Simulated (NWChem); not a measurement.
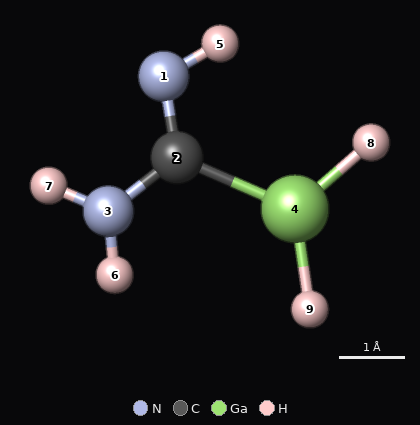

Figure 1. The input geometry (ball-and-stick view, seen on its broad side; atoms are numbered from 1 in the order of the input). Sticks mark near contacts.

# Energy and gradient calculation, with input and output: CH$_{5}$GaN$_{2}$

CH$_{5}$GaN$_{2}$, SMILES N=[C](N)[GaH2], computed with PBE0/def2-SVP, RKS (NWChem 7.3.0).

The geometry comes from this level: PBE0-D4/def2-TZVP.

### Input file
```python
from ase import Atoms
from ase.calculators.nwchem import NWChem

atoms = Atoms(['N', 'C', 'N', 'Ga', 'H', 'H', 'H', 'H', 'H'], positions=[
    [-0.235900, 0.505800, -1.598300],
    [0.147300, 0.250700, -0.403900],
    [1.293000, 0.827100, 0.065600],
    [-0.835500, -1.007100, 0.790500],
    [-1.068100, -0.023100, -1.839200],
    [1.474700, 0.850900, 1.051500],
    [1.707400, 1.555900, -0.497300],
    [-2.048700, -1.751300, 0.133000],
    [-0.434100, -1.209000, 2.298100],
])

calc = NWChem(
    label='calc',
    theory='dft',
    memory='2200 mb',
    basis='def2-SVP',
    basispar='spherical bse',
    dft={'xc': 'pbe0', 'mult': '1', 'grid': 'fine', 'convergence': 'energy 1e-08', 'iterations': '100', 'mulliken': None},
)
atoms.calc = calc

forces = atoms.get_forces()
print("Total energy (eV):", round(atoms.get_potential_energy(), 6))
print("forces (eV/A):")
for s, f in zip(atoms.symbols, forces):
    print(f"{s:2s} {f[0]:10.5f} {f[1]:10.5f} {f[2]:10.5f}")
print("dipole (e A):", atoms.get_dipole_moment().round(4))
```

### File calc.nwi
```
title "calc"

permanent_dir calc

scratch_dir calc

start calc

geometry units angstrom nocenter noautosym noautoz
  N  -2.3590000000000000e-01 5.0580000000000003e-01 -1.5983000000000001e+00
  C  1.4729999999999999e-01 2.5069999999999998e-01 -4.0389999999999998e-01
  N  1.2929999999999999e+00 8.2709999999999995e-01 6.5600000000000006e-02
  Ga -8.3550000000000002e-01 -1.0071000000000001e+00 7.9049999999999998e-01
  H  -1.0681000000000000e+00 -2.3099999999999999e-02 -1.8391999999999999e+00
  H  1.4746999999999999e+00 8.5089999999999999e-01 1.0515000000000001e+00
  H  1.7074000000000000e+00 1.5559000000000001e+00 -4.9730000000000002e-01
  H  -2.0487000000000002e+00 -1.7513000000000001e+00 1.3300000000000001e-01
  H  -4.3409999999999999e-01 -1.2090000000000001e+00 2.2980999999999998e+00
end

memory 2200 mb

basis spherical bse noprint
   * library def2-SVP
end

dft
  xc pbe0
  mult 1
  grid fine
  convergence energy 1e-08
  iterations 100
  mulliken
end

task dft gradient
```

Machine: 1 thread of Intel Xeon @ 2.90GHz (Ice Lake), 192 GiB of memory available, shared host.

Launched with:
```bash
export ASE_NWCHEM_COMMAND="nwchem PREFIX.nwi > PREFIX.nwo"
python run.py
```

### What the program printed
```
Total energy (eV): -56454.145105
forces (eV/A):
N     0.03533    0.14696   -0.23556
C     0.03857   -0.03769    0.12598
N    -0.07420   -0.17257    0.01435
Ga    0.04484    0.02828   -0.02381
H    -0.18836   -0.11981   -0.04885
H     0.07276    0.01831    0.28863
H     0.11004    0.17586   -0.15838
H    -0.03486   -0.02448   -0.00514
H    -0.00417   -0.01486    0.04278
dipole (e A): [ 0.0767 -0.0061  0.4476]
```

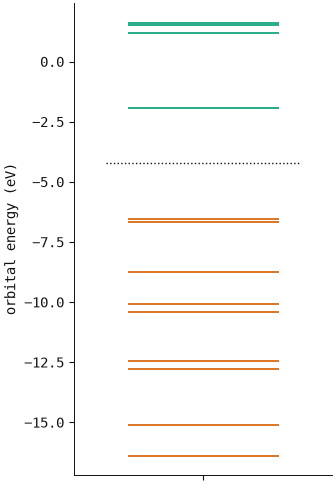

Figure 2. Orbital energies near the frontier; the dotted line parts filled from empty levels, and levels within 0.02 eV of each other stand side by side. Highest filled −6.54 eV, lowest empty −1.92 eV, 4.62 eV apart.

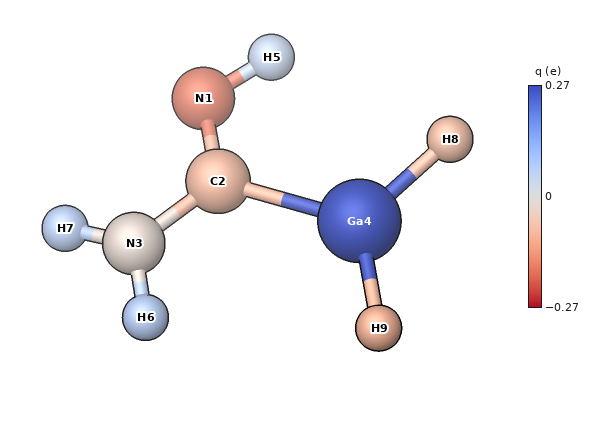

Figure 3. Löwdin charges, as the colour of each atom (ball-and-stick view, seen at a tilt; atoms are numbered from 1 in the order of the input). By element: N −0.18 to −0.02, C −0.09, Ga +0.26 and H −0.09 to +0.07 e.

### Key numbers

```tsv
quantity	value
outcome	converged
total energy	−2074.651584 hartree
basis functions	99
largest force	0.298 eV/Å
HOMO	−6.54 eV
LUMO	−1.92 eV
dipole moment	2.18 D
wall time	37 s
peak memory	0.12 GiB
```
